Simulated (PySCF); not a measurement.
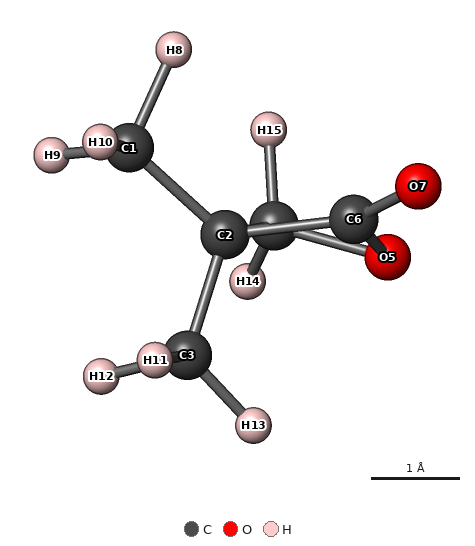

**Figure 1.** The structure as given in the input (ball-and-stick view, seen at a tilt; atoms are numbered from 1 in the order of the input).

# Run report: C$_{5}$H$_{8}$O$_{2}$, spin–spin coupling calculation

System: C$_{5}$H$_{8}$O$_{2}$.
Method: B3LYP/pcseg-1 H:pcJ-1 indirect spin-spin coupling, non-relativistic, gas phase (PySCF 2.14.0).

The geometry comes from this level: GFN2-xTB, MD frame at 6225 fs, 500 K.

**Log**
```
coarse grid: 12568 points
cycle   1  E = -345.4605493429  dE =  1.086e+00  |g| = 9.061e-01  |ddm| = 3.551e+00
cycle   2  E = -344.9805991049  dE =  4.800e-01  |g| = 1.832e+00  |ddm| = 2.644e+00
cycle   3  E = -345.6068920609  dE = -6.263e-01  |g| = 2.867e-01  |ddm| = 2.014e+00
cycle   4  E = -345.6226926575  dE = -1.580e-02  |g| = 1.001e-01  |ddm| = 3.238e-01
cycle   5  E = -345.6242503849  dE = -1.558e-03  |g| = 3.486e-02  |ddm| = 9.117e-02
cycle   6  E = -345.6245266134  dE = -2.762e-04  |g| = 6.499e-03  |ddm| = 3.692e-02
cycle   7  E = -345.6245349217  dE = -8.308e-06  |g| = 2.166e-03  |ddm| = 7.601e-03
final grid: 121432 points
cycle   8  E = -345.7014718842  dE = -3.386e-05  |g| = 7.415e-03  |ddm| = 3.008e-02
cycle   9  E = -345.7014452384  dE =  2.665e-05  |g| = 1.364e-02  |ddm| = 1.996e-02
cycle  10  E = -345.7014833554  dE = -3.812e-05  |g| = 1.747e-03  |ddm| = 1.335e-02
cycle  11  E = -345.7014839372  dE = -5.818e-07  |g| = 4.098e-04  |ddm| = 1.624e-03
cycle  12  E = -345.7014839628  dE = -2.558e-08  |g| = 1.962e-04  |ddm| = 4.845e-04
cycle  13  E = -345.7014839703  dE = -7.543e-09  |g| = 2.775e-05  |ddm| = 1.669e-04
cycle  14  E = -345.7014839705  dE = -1.794e-10  |g| = 6.835e-06  |ddm| = 4.082e-05
```

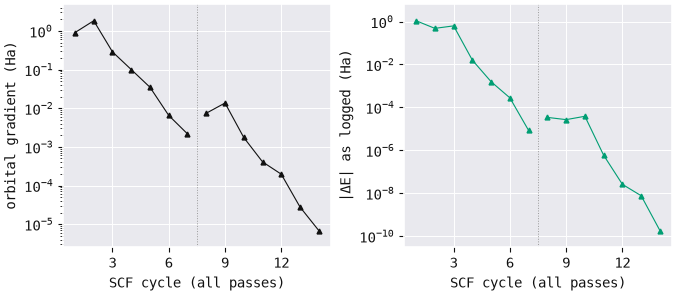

**Figure 2.** Convergence of the self-consistent field: orbital gradient and size of the energy change against the SCF cycle. The dotted line marks the change from a coarse to the final integration grid. The first 7 cycles use a coarse grid, the final grid takes over at cycle 8, and the field converges after 14 cycles in all.

```
converged SCF energy = -345.7014839705

Indirect spin-spin couplings (Hz)
  i      j    bonds     total        FC       PSO       DSO        SD
  7 H    8 H    2    -12.942   -12.513     1.700    -2.128         -
  7 H    9 H    2    -23.209   -23.187     1.098    -1.119         -
  7 H   10 H    4     -0.470    -0.125     0.841    -1.186         -
  7 H   11 H    4     -0.230     0.188     1.008    -1.427         -
  7 H   12 H    4      5.655     6.153     1.205    -1.703         -
  7 H   13 H    4     -0.444    -0.039     0.844    -1.249         -
  7 H   14 H    4      0.182    -0.416    -1.310     1.908         -
  8 H    9 H    2    -15.958   -15.559     2.042    -2.441         -
  8 H   10 H    4     -0.522    -0.344     0.383    -0.562         -
  8 H   12 H    4     -0.758    -0.277     1.059    -1.540         -
  8 H   13 H    4     -0.251    -0.223     0.081    -0.109         -
  9 H   11 H    4     -0.438    -0.309     0.286    -0.416         -
  9 H   12 H    4     -0.330     0.148     1.049    -1.526         -
  9 H   13 H    4     -0.270     0.274     1.180    -1.725         -
  9 H   14 H    4     -0.339     0.054     0.943    -1.335         -
 10 H   11 H    2    -23.613   -23.650     1.107    -1.071         -
 10 H   12 H    2    -11.876   -11.462     1.671    -2.085         -
 10 H   13 H    4     -0.878    -0.426     1.080    -1.533         -
 10 H   14 H    4      1.742     2.263     1.207    -1.728         -
 11 H   12 H    2    -12.256   -11.832     1.729    -2.154         -
 12 H   14 H    4     -0.710    -0.135     1.240    -1.815         -
 13 H   14 H    2     -2.695    -2.200     1.723    -2.219         -
```

This output came from the following input.

**The input**
```
{"job": {"kind": "j", "xc": "B3LYP", "basis": {"default": "pcseg-1", "H": "pcJ-1"}, "nuclei": ["H"]}, "charge": 0, "multiplicity": 1}
C     -5.076681    -7.998104    -2.105709
C     -4.508039    -7.296070    -3.303950
C     -3.955003    -8.262660    -4.271224
C     -5.514877    -6.302035    -3.988143
O     -4.400641    -5.454436    -4.306212
C     -3.695491    -6.034763    -3.298215
O     -2.778805    -5.532230    -2.711360
H     -5.326371    -7.125331    -1.277282
H     -5.933131    -8.614366    -2.289753
H     -4.382066    -8.595127    -1.516112
H     -3.184685    -8.956793    -3.749700
H     -4.722684    -9.049360    -4.528165
H     -3.527819    -7.817537    -5.201670
H     -6.093165    -6.537772    -4.846202
H     -6.151373    -5.880089    -3.155344
```

The first line tells a small driver script what to run in PySCF; the rest is the geometry in Å.

Launch command:
```bash
OMP_NUM_THREADS=1 python <driver script> task.json out
```

**Key numbers**

- outcome: converged
- total energy: −345.701484 hartree
- HOMO: −7.79 eV
- LUMO: −0.27 eV
- dipole moment: 4.44 D
- hardware: 1 CPU thread, shared host
- wall time: 22 s
- peak memory: 0.83 GiB

Hardware: one thread of Arm Neoverse V1. The machine was shared with other jobs.
